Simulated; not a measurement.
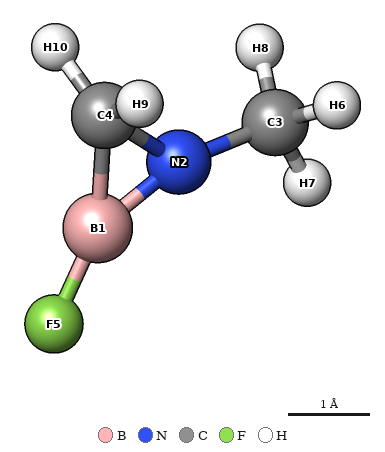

Starting structure of C2H5BFN. Style: ball-and-stick. Shown at a tilt.

It is one of the separated products of a reaction.

Theory: RKS PBE0-D4/def2-TZVP.

The input:
```yaml
crystal:
  periodic: [false, false, false]
  atoms:
    - {symbol: B, position_ang: [-0.835189, 0.819448, -1.034312]}
    - {symbol: N, position_ang: [-0.326323, 0.419298, 0.142770]}
    - {symbol: C, position_ang: [-0.223543, -0.058520, 1.478615]}
    - {symbol: C, position_ang: [0.673851, 1.015845, -0.793624]}
    - {symbol: F, position_ang: [-1.935558, 0.913250, -1.751654]}
    - {symbol: H, position_ang: [0.134377, 0.729875, 2.149416]}
    - {symbol: H, position_ang: [-1.201867, -0.393569, 1.827093]}
    - {symbol: H, position_ang: [0.474964, -0.899559, 1.541169]}
    - {symbol: H, position_ang: [1.090339, 1.979273, -0.491301]}
    - {symbol: H, position_ang: [1.426460, 0.328545, -1.185250]}
basis:
  gaussian: {orbitals: def2-TZVP}
hamiltonian: {xc: pbe0, dispersion: d4}
relax: {f_tol: 0.005, max_steps: 200}
```

Command:
```bash
dft run in.yaml --threads 4 --pin off --events-out ev --progress --plain --max-ram 9574MiB
```

**Predict the outcome.**

The largest move after the best rigid fit is that of N2, 0.032 Å. Largest moves by element: N 0.032 Å, H 0.026 Å, F 0.024 Å, C 0.006 Å, B 0.001 Å. Over 7 geometry steps the energy falls by 0.01 kcal/mol. Largest force component: 0.045 eV/Å at the start, 0.0023 eV/Å at the end.

The structure at the end:

```xyz
10

B    -0.8358    0.8200   -1.0334
N    -0.3320    0.4485    0.1541
C    -0.2238   -0.0571    1.4787
C     0.6727    1.0216   -0.7910
F    -1.9319    0.8916   -1.7606
H     0.1485    0.7129    2.1630
H    -1.2029   -0.3880    1.8289
H     0.4657   -0.9071    1.5188
H     1.0943    1.9883   -0.5073
H     1.4227    0.3231   -1.1683
```

Timing: the PBE0-D4/def2-TZVP relaxation behind this (10 atoms in its input) took 22 s on 4 threads of Arm Neoverse V1. The host was shared with other jobs. The program was a development build.
